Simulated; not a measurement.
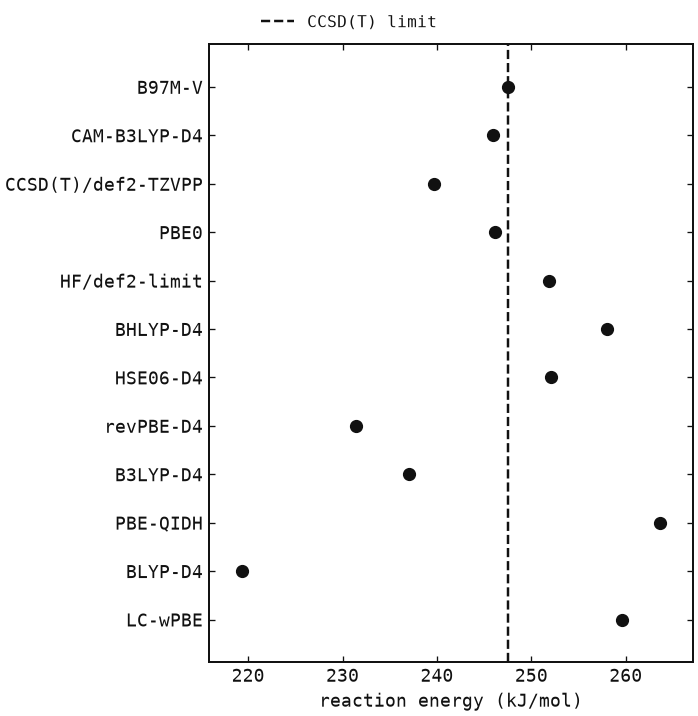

Electronic reaction energy of SiNH₄OCl (N[SiH](O)Cl) → HCl (Cl) + SiNH₃O (N[Si]O) [singlet] (SMILES in brackets) at several levels (functionals in def2-TZVPP unless a basis is named), isolated molecules at PBE0-D4 triple-zeta geometries, minima by their frequencies, no zero-point or thermal terms. The line is frozen-core CCSD(T) at the basis limit (MP2 extrapolated from triple and quadruple zeta, plus CCSD(T) less MP2 in a smaller set). PBE-QIDH holds a correlation term that converges slowly with the basis, so part of the distance to the limit is basis error. No dispersion term is added to PBE0, PBE-QIDH and LC-wPBE. The distance of CCSD(T)/def2-TZVPP to the limit includes basis error. The limit lies 7.9 kJ/mol from CCSD(T)/def2-TZVPP, so the line itself is uncertain by a part of that.

Question: Which level comes closest to the line (CCSD(T) limit), and which misses most?

Answer: Closest B97M-V (247.6 kJ/mol), against 247.6 kJ/mol; farthest BLYP-D4 (219.4 kJ/mol).

Question: What do zero-point energy and temperature add?

Answer: Zero-point change −11.9 kJ/mol; at 298.15 K and 1 bar the CCSD(T) limit plus thermal terms gives an enthalpy of reaction of 239.9 and a free energy of 197.7 kJ/mol (harmonic PBE0-D4 modes, ideal gas).
